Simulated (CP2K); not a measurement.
# Core excitations of trimethylphosphine oxide at the C K edge

The C K edge of one free molecule of trimethylphosphine oxide (C₃H₉OP), computed by linear-response time-dependent DFT in CP2K (PBE with 45 % exact exchange, aug-cc-pVDZ basis) at a relaxed geometry; the core level is corrected by the GW2X method. Each line is drawn as a Gaussian of 0.6 eV full width. The dashed line marks the ionisation threshold.

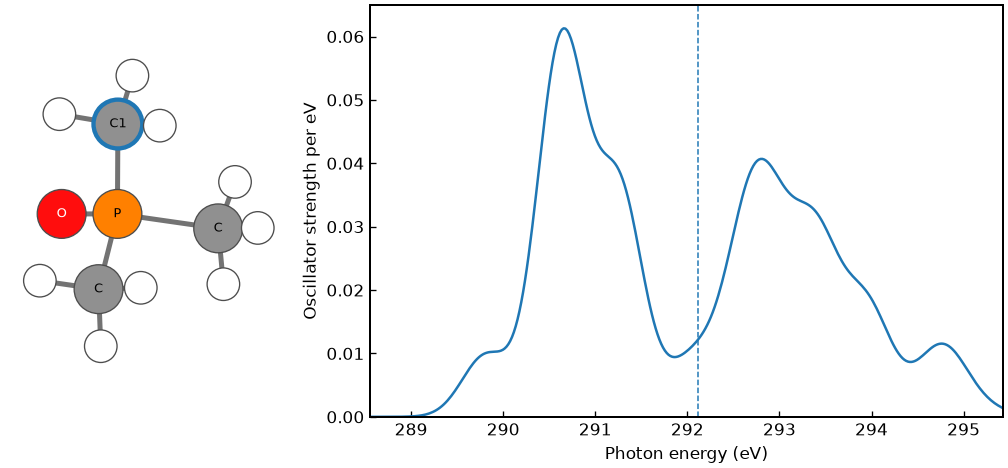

The first maximum lies at 290.7 eV, 1.5 eV below the threshold at 292.1 eV. C1 stands for three atoms with the same bonds; the curves are for one atom. Against measured spectra such C 1s lines come out up to 2.5 eV too high, by how much varies from molecule to molecule. Vibrations aren't included. Lines above the threshold stand for a continuum and depend on the basis set.

Run time: 27 s on 2 threads of Intel Xeon 6975P-C (Granite Rapids), shared host (CP2K, core-level spectrum, PBEh(45%), all-electron, C3H9OP, 14 atoms, basis aug-cc-pVDZ).
